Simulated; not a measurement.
# MgCuC2O6 (element-swapped structure): how the settings move a single-point run

How sensitive is a single-point run of MgCuC2O6 (element-swapped structure) to its settings? A reference run comes first, then four runs with altered input.

Computed with an electronic-structure code (reference: DFT r2SCAN, plane waves, PAW, scalar-relativistic, no spin polarisation, unless a step's input says otherwise).

## Step 1: Starting point

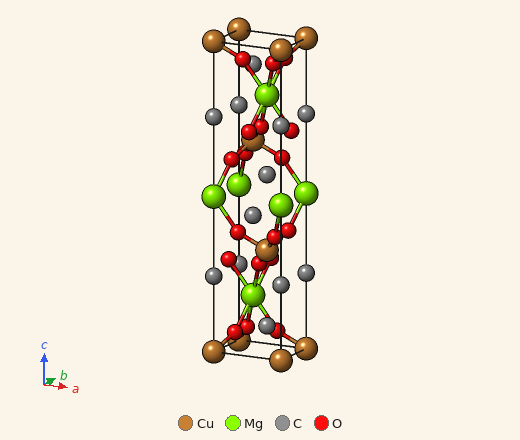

The starting structure, seen slightly off an axis (copper orange, magnesium green, carbon grey, oxygen red). Atoms on the faces are drawn again on the opposite ones. The cell drawn here is the conventional one.

Structure file:

```cif
data_structure
_symmetry_space_group_name_H-M 'P 1'
_symmetry_Int_Tables_number 1
_cell_length_a 4.5470
_cell_length_b 4.5470
_cell_length_c 5.6143
_cell_angle_alpha 113.888
_cell_angle_beta 113.888
_cell_angle_gamma 60.000
_cell_volume 88.86
loop_
_atom_site_label
_atom_site_type_symbol
_atom_site_fract_x
_atom_site_fract_y
_atom_site_fract_z
_atom_site_occupancy
Cu1 Cu 0.00000 0.00000 0.00000 1
Mg1 Mg 0.50000 0.50000 0.50000 1
C1 C 0.24350 0.24350 0.73050 1
C2 C 0.75650 0.75650 0.26950 1
O1 O 0.76180 0.76620 0.83670 1
O2 O 0.30870 0.76180 0.83670 1
O3 O 0.76620 0.30870 0.83670 1
O4 O 0.23820 0.23380 0.16330 1
O5 O 0.69130 0.23820 0.16330 1
O6 O 0.23380 0.69130 0.16330 1
```

## Step 2: Baseline

Input file input.yaml:

```yaml
crystal:
  lattice:
    - [2.27352329, 3.93785554, 0.0]
    - [-2.27352329, 3.93785554, 0.0]
    - [0.0, -2.62523703, 4.96269691]
  atoms:
    - { symbol: Cu, position: [0.0, 0.0, 0.0] }
    - { symbol: Mg, position: [0.5, 0.5, 0.5] }
    - { symbol: C, position: [0.2435, 0.2435, 0.7305] }
    - { symbol: C, position: [0.7565, 0.7565, 0.2695] }
    - { symbol: O, position: [0.7618, 0.7662, 0.8367] }
    - { symbol: O, position: [0.3087, 0.7618, 0.8367] }
    - { symbol: O, position: [0.7662, 0.3087, 0.8367] }
    - { symbol: O, position: [0.2382, 0.2338, 0.1633] }
    - { symbol: O, position: [0.6913, 0.2382, 0.1633] }
    - { symbol: O, position: [0.2338, 0.6913, 0.1633] }
  symmetry: { tolerance: 0.0003 }
kpoints:
  mp_grid: { grid: [5, 5, 5], shift: [0, 0, 0] }
magnetization:
  spin_polarized: false
scf:
  occupations: { method: fermi_dirac }
hamiltonian:
  pseudopotentials: { kind: paw }
  xc: r2scan
basis:
  ecutwfc: 500
output:
  forces: true
  stress: true
  eigenvalues: true
```

On the command line:

```sh
$ dft run input.yaml --threads 1 --pin off --max-ram 2560MiB --backend cpu --events-out ev --progress --plain --runs-dir out
```

Output (excerpt; [...] marks lines left out):

```text
Warning: crystal.lattice misses the space group found at crystal.symmetry.tolerance 3.0e-4 in a digit that the deck types, which is why this is a warning: making the lattice exact moves one of its numbers by a whole unit of that number's last typed decimal, or more. The operation that it [...]
Warning: RAYON_NUM_THREADS=1 ignored (pool sized by the plan → 1); use --threads N
[...]
Pseudopotentials: kind: paw
Pseudopotential: Cu, paw, valence charge 19, recommended cutoff 500 eV (meta_gga), Cu.paw
Pseudopotential: Mg, paw, valence charge 10, recommended cutoff 500 eV (meta_gga), Mg.paw
Pseudopotential: C, paw, valence charge 4, recommended cutoff 500 eV (meta_gga), C.paw
Pseudopotential: O, paw, valence charge 6, recommended cutoff 500 eV (meta_gga), O.paw
Functional definition: r2SCAN
[...]
Crystal: 10 atoms, lattice volume = 88.860 Å³
Basis set: ecut = 500 eV, 2263 PW (Γ), exchange–correlation on 144×144×180 points (64 copies of the dense FFT grid, shifted against one another)
Bands: 47, of which v1, the nominal top of the filled ones, is band 37 counted from 1 (36 counted from 0)
Symmetry: 6 space group operations
Space group: R-3 (ITA 148), of the structure as read, at distance tolerance 1.3e-3 Å
k-points: 23 of 125
[...]
SCF iter   1: F=—  HF=-12439.341574 eV  |F-HF|=—  |Δ(HF+E_count)|=         —  Δρ=3.76e-2  dr2=1.93e0  dr2_τ=6.84e-1  ethr=1.77e-3  ⟨swp⟩=6.0  Hψ=4289  notcnv=0
[...]
SCF iter  12: F=-12439.261818 eV  HF=-12439.261818 eV  |F-HF|=4.09e-9  |Δ(HF+E_count)|=   4.37e-9  Δρ=2.57e-6  dr2=6.13e-9  dr2_τ=2.04e-10  ethr=4.98e-11  ⟨swp⟩=2.0  Hψ=3523  notcnv=0
[...]
SCF converged after 12 iterations
Free energy (F): -12439.261818 eV
[...]
E sigma→0 (E₀):  -12439.180332 eV
Entropy (-TS):   -0.162971 eV (-16.297 meV/atom)
Fermi energy:    7.988521 eV
[...]
--- Forces (eV/Å), atoms counted from 1 ---
  atom   1  Cu     0.00000000     0.00000000     0.00000000
  atom   2  Mg    -0.00000000     0.00000000     0.00000000
  atom   3  C     -0.00000000    -0.00000000     1.24934571
  atom   4  C      0.00000000     0.00000000    -1.24934571
  atom   5  O     -0.20717733    -1.93086620    -4.38114482
  atom   6  O      1.77576785     0.78601228    -4.38114482
  atom   7  O     -1.56859052     1.14485393    -4.38114482
  atom   8  O      0.20717733     1.93086620     4.38114482
[...]
--- Stress (GPa, compression-positive) ---
       53.750276      -0.000003      -0.000000
        0.000003      53.750276       0.000000
       -0.000000       0.000000      21.828397
  P = ⅓ Tr σ = 43.1096 GPa (431.096 kbar)
--- Band table (eV; the first three rows and the last of 23) ---
[...]
```

It took 25 s on 1 thread of Arm Neoverse V1, shared host; peak memory 0.65 GiB.

## Step 3: Variant: symmetry.detect false, chi_scale 0.1, xc revpbe, tolerance left out

Changes to input.yaml since step 2:

```diff
@@ -16,3 +16,3 @@
     - { symbol: O, position: [0.2338, 0.6913, 0.1633] }
-  symmetry: { tolerance: 0.0003 }
+  symmetry: { detect: false }
 kpoints:
@@ -23,5 +23,6 @@
   occupations: { method: fermi_dirac }
+  initial_density: { chi_scale: 0.1 }
 hamiltonian:
   pseudopotentials: { kind: paw }
-  xc: r2scan
+  xc: revpbe
 basis:
```

On the command line:

```sh
$ dft run input.yaml --threads 1 --pin off --max-ram 2560MiB --backend cpu --events-out ev --progress --plain --runs-dir out
```

Output (excerpt; [...] marks lines left out):

```text
Warning: RAYON_NUM_THREADS=1 ignored (pool sized by the plan → 1); use --threads N
[...]
[... 1 set-up line as earlier in the session ...]
Pseudopotential: Cu, paw, valence charge 19, recommended cutoff 420 eV (normal), Cu.paw
Pseudopotential: Mg, paw, valence charge 10, recommended cutoff 420 eV (normal), Mg.paw
Pseudopotential: C, paw, valence charge 4, recommended cutoff 420 eV (normal), C.paw
Pseudopotential: O, paw, valence charge 6, recommended cutoff 420 eV (normal), O.paw
Functional definition: revPBE
[...]
Crystal: 10 atoms, lattice volume = 88.860 Å³
Basis set: ecut = 500 eV, 2263 PW (Γ), exchange–correlation on 72×72×90 points (8 copies of the dense FFT grid, shifted against one another)
Bands: 47, of which v1, the nominal top of the filled ones, is band 37 counted from 1 (36 counted from 0)
Symmetry: 1 space group operations
k-points: 63 of 125 (time reversal used)
[...]
SCF converged after 11 iterations
Free energy (F): -12437.673399 eV
[...]
E sigma→0 (E₀):  -12437.581943 eV
Entropy (-TS):   -0.182910 eV (-18.291 meV/atom)
Fermi energy:    8.335327 eV
[...]
--- Forces (eV/Å), atoms counted from 1 ---
  atom   1  Cu    -0.00000001     0.00000008     0.00000000
  atom   2  Mg     0.00000001    -0.00000001     0.00000007
  atom   3  C     -0.00000033     0.00000166     1.05223071
  atom   4  C      0.00000033    -0.00000167    -1.05223072
  atom   5  O     -0.18777617    -2.46950963    -4.46561037
  atom   6  O      2.23253309     1.07212764    -4.46560287
  atom   7  O     -2.04475697     1.39736625    -4.46560334
  atom   8  O      0.18777615     2.46950956     4.46561040
[...]
--- Stress (GPa, compression-positive) ---
       62.336348      -0.000000       0.000002
       -0.000000      62.336400       0.000043
        0.000002       0.000043      31.302342
  P = ⅓ Tr σ = 51.9917 GPa (519.917 kbar)
--- Band table (eV; the first three rows and the last of 63) ---
[...]
```

Wall time 49 s (1 thread of Arm Neoverse V1, shared host); peak memory 0.49 GiB.

A change of functional puts the total energy on another scale; the pressure goes from 43.1 to 52.0 GPa and the largest force goes from 4.79 to 5.11 eV/Å. At this fixed cell a higher pressure means that this functional prefers a larger volume than the reference. Cost: 11 SCF cycles against 12, 49 s against 25 s.

## Step 4: Changed: lower_state_search standard

Changes to input.yaml since step 2:

```diff
@@ -23,2 +23,3 @@
   occupations: { method: fermi_dirac }
+  lower_state_search: standard
 hamiltonian:
```

On the command line:

```sh
$ dft run input.yaml --threads 1 --pin off --max-ram 2560MiB --backend cpu --events-out ev --progress --plain --runs-dir out
```

Output (excerpt; [...] marks lines left out):

```text
Warning: crystal.lattice misses the space group found at crystal.symmetry.tolerance 3.0e-4 in a digit that the deck types, which is why this is a warning: making the lattice exact moves one of its numbers by a whole unit of that number's last typed decimal, or more. The operation that it [...]
Warning: RAYON_NUM_THREADS=1 ignored (pool sized by the plan → 1); use --threads N
[...]
[... 6 set-up lines as earlier in the session ...]
[...]
Crystal: 10 atoms, lattice volume = 88.860 Å³
Basis set: ecut = 500 eV, 2263 PW (Γ), exchange–correlation on 144×144×180 points (64 copies of the dense FFT grid, shifted against one another)
[...]
SCF iter  12: F=-12439.261818 eV  HF=-12439.261818 eV  |F-HF|=4.09e-9  |Δ(HF+E_count)|=   4.37e-9  Δρ=2.57e-6  dr2=6.13e-9  dr2_τ=2.04e-10  ethr=4.98e-11  ⟨swp⟩=2.0  Hψ=3523  notcnv=0
[...]
SCF converged after 12 iterations
Free energy (F): -12439.261818 eV
[...]
E sigma→0 (E₀):  -12439.180332 eV
Entropy (-TS):   -0.162971 eV (-16.297 meV/atom)
Fermi energy:    7.988521 eV
[...]
--- Forces (eV/Å), atoms counted from 1 ---
  atom   1  Cu     0.00000000     0.00000000     0.00000000
  atom   2  Mg    -0.00000000     0.00000000     0.00000000
  atom   3  C     -0.00000000    -0.00000000     1.24934571
  atom   4  C      0.00000000     0.00000000    -1.24934571
  atom   5  O     -0.20717733    -1.93086620    -4.38114482
  atom   6  O      1.77576785     0.78601228    -4.38114482
  atom   7  O     -1.56859052     1.14485393    -4.38114482
  atom   8  O      0.20717733     1.93086620     4.38114482
[...]
--- Stress (GPa, compression-positive) ---
       53.750276      -0.000003      -0.000000
        0.000003      53.750276       0.000000
       -0.000000       0.000000      21.828397
  P = ⅓ Tr σ = 43.1096 GPa (431.096 kbar)
--- Band table (eV; the first three rows and the last of 23) ---
[...]
```

It took 29 s on 1 thread of Arm Neoverse V1, shared host; peak memory 0.65 GiB.

The changed input (search for lower states) leaves the energy the same to the digits printed.

## Step 5: Variant: mp_grid.grid [4, 4, 4]

Changes to input.yaml since step 2:

```diff
@@ -18,3 +18,3 @@
 kpoints:
-  mp_grid: { grid: [5, 5, 5], shift: [0, 0, 0] }
+  mp_grid: { grid: [4, 4, 4], shift: [0, 0, 0] }
 magnetization:
```

On the command line:

```sh
$ dft run input.yaml --threads 1 --pin off --max-ram 2560MiB --backend cpu --events-out ev --progress --plain --runs-dir out
```

Output (excerpt; [...] marks lines left out):

```text
Warning: crystal.lattice misses the space group found at crystal.symmetry.tolerance 3.0e-4 in a digit that the deck types, which is why this is a warning: making the lattice exact moves one of its numbers by a whole unit of that number's last typed decimal, or more. The operation that it [...]
Warning: RAYON_NUM_THREADS=1 ignored (pool sized by the plan → 1); use --threads N
[...]
[... 6 set-up lines as earlier in the session ...]
[...]
Crystal: 10 atoms, lattice volume = 88.860 Å³
Basis set: ecut = 500 eV, 2263 PW (Γ), exchange–correlation on 144×144×180 points (64 copies of the dense FFT grid, shifted against one another)
[...]
SCF iter  11: F=-12439.213449 eV  HF=-12439.213449 eV  |F-HF|=3.39e-8  |Δ(HF+E_count)|=   1.98e-8  Δρ=4.97e-6  dr2=3.10e-8  dr2_τ=1.87e-9  ethr=1.37e-10  ⟨swp⟩=4.1  Hψ=2180  notcnv=0
[...]
SCF converged after 11 iterations
Free energy (F): -12439.213449 eV
[...]
E sigma→0 (E₀):  -12439.133616 eV
Entropy (-TS):   -0.159666 eV (-15.967 meV/atom)
Fermi energy:    7.962729 eV
[...]
--- Forces (eV/Å), atoms counted from 1 ---
  atom   1  Cu     0.00000000     0.00000000     0.00000000
  atom   2  Mg    -0.00000000     0.00000000     0.00000000
  atom   3  C     -0.00000000    -0.00000000     1.21923979
  atom   4  C      0.00000000     0.00000000    -1.21923979
  atom   5  O     -0.20122368    -1.87717311    -4.36315318
  atom   6  O      1.72629144     0.76432174    -4.36315318
  atom   7  O     -1.52506777     1.11285137    -4.36315318
  atom   8  O      0.20122368     1.87717311     4.36315318
[...]
--- Stress (GPa, compression-positive) ---
       53.676675      -0.000002      -0.000000
        0.000002      53.676675       0.000000
       -0.000000       0.000000      22.059982
  P = ⅓ Tr σ = 43.1378 GPa (431.378 kbar)
--- Band table (eV; the first three rows and the last of 14) ---
[...]
```

Run time: 16 s. Hardware: 1 thread of Arm Neoverse V1, shared host; peak memory 0.63 GiB.

Changing the k-point mesh moves the energy by +4.8 meV/atom, and the largest force goes from 4.79 to 4.75 eV/Å. Sampling errors of the energy have no fixed sign. Cost: 11 SCF cycles against 12, 16 s against 25 s. These settings are too coarse to quote as the system's properties.

## Step 6: Changing settings: mixing.algorithm broyden, mixing.beta 0.9

Changes to input.yaml since step 2:

```diff
@@ -23,2 +23,3 @@
   occupations: { method: fermi_dirac }
+  mixing: { algorithm: broyden, beta: 0.9 }
 hamiltonian:
```

On the command line:

```sh
$ dft run input.yaml --threads 1 --pin off --max-ram 2560MiB --backend cpu --events-out ev --progress --plain --runs-dir out
```

Output (excerpt; [...] marks lines left out):

```text
Warning: crystal.lattice misses the space group found at crystal.symmetry.tolerance 3.0e-4 in a digit that the deck types, which is why this is a warning: making the lattice exact moves one of its numbers by a whole unit of that number's last typed decimal, or more. The operation that it [...]
Warning: RAYON_NUM_THREADS=1 ignored (pool sized by the plan → 1); use --threads N
[...]
[... 6 set-up lines as earlier in the session ...]
[...]
Crystal: 10 atoms, lattice volume = 88.860 Å³
Basis set: ecut = 500 eV, 2263 PW (Γ), exchange–correlation on 144×144×180 points (64 copies of the dense FFT grid, shifted against one another)
[...]
SCF converged after 12 iterations
Stability not checked: this state was not tested for a lower state beside it, because the mixer in use, unlike msr1, does not test its closes by its own steps (another_mixer; see scf.mixing.algorithm and scf.lower_state_search)
Free energy (F): -12439.261818 eV
[...]
E sigma→0 (E₀):  -12439.180333 eV
Entropy (-TS):   -0.162969 eV (-16.297 meV/atom)
Fermi energy:    7.988521 eV
[...]
--- Forces (eV/Å), atoms counted from 1 ---
  atom   1  Cu     0.00000000    -0.00000000     0.00000000
  atom   2  Mg    -0.00000000     0.00000000     0.00000000
  atom   3  C     -0.00000000    -0.00000000     1.24936399
  atom   4  C      0.00000000     0.00000000    -1.24936399
  atom   5  O     -0.20717544    -1.93096122    -4.38117700
  atom   6  O      1.77584919     0.78606141    -4.38117700
  atom   7  O     -1.56867375     1.14489981    -4.38117700
  atom   8  O      0.20717544     1.93096122     4.38117700
[...]
--- Stress (GPa, compression-positive) ---
       53.750882      -0.000002      -0.000000
        0.000002      53.750882       0.000000
       -0.000000       0.000000      21.828700
  P = ⅓ Tr σ = 43.1102 GPa (431.102 kbar)
--- Band table (eV; the first three rows and the last of 23) ---
[...]
```

It took 23 s on 1 thread of Arm Neoverse V1, shared host; peak memory 0.65 GiB.

Energy and cycle count are those of the reference, so the change (mixing) left the result and the number of cycles as they were.

## Step 7: Side by side

| run | ending | energy change | pressure (GPa) | gap (eV) | force (eV/Å) | cycles | time |
| --- | --- | --- | --- | --- | --- | --- | --- |
| reference | converged | 0 | 43.1 | 0.00 | 4.79 | 12 | 25 s |
| 1: symmetry.detect false, chi_scale 0.1, xc revpbe, tolerance left out | converged | not comparable | 52.0 | 0.00 | 5.11 | 11 | 49 s |
| 2: lower_state_search standard | converged | 0.0 meV/atom | 43.1 | 0.00 | 4.79 | 12 | 29 s |
| 3: mp_grid.grid [4, 4, 4] | converged | +4.8 meV/atom | 43.1 | 0.00 | 4.75 | 11 | 16 s |
| 4: mixing.algorithm broyden, mixing.beta 0.9 | converged | 0.0 meV/atom | 43.1 | 0.00 | 4.79 | 12 | 23 s |

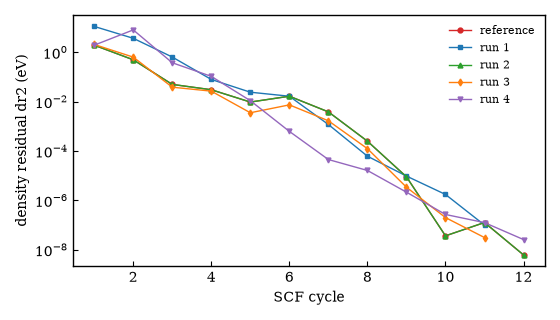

Residual by cycle in the longest SCF loop of each run; runs are numbered as in the table.

Of the converged runs whose energies compare with the reference's, «mp_grid.grid [4, 4, 4]» moves the energy most (+4.8 meV/atom). Of the variants the dearest is «symmetry.detect false, chi_scale 0.1, xc revpbe, tolerance left out» (49 s), the cheapest «mp_grid.grid [4, 4, 4]» (16 s), on a shared host. The structure is not at rest: the sound run finds 43 GPa, so these are no properties of the relaxed crystal. 

The reference has limits of its own: it is run without spin, though an odd electron count or open d shells could carry moments; its mesh is coarse for a cell with so small a gap or none; the structure is made up and not relaxed.
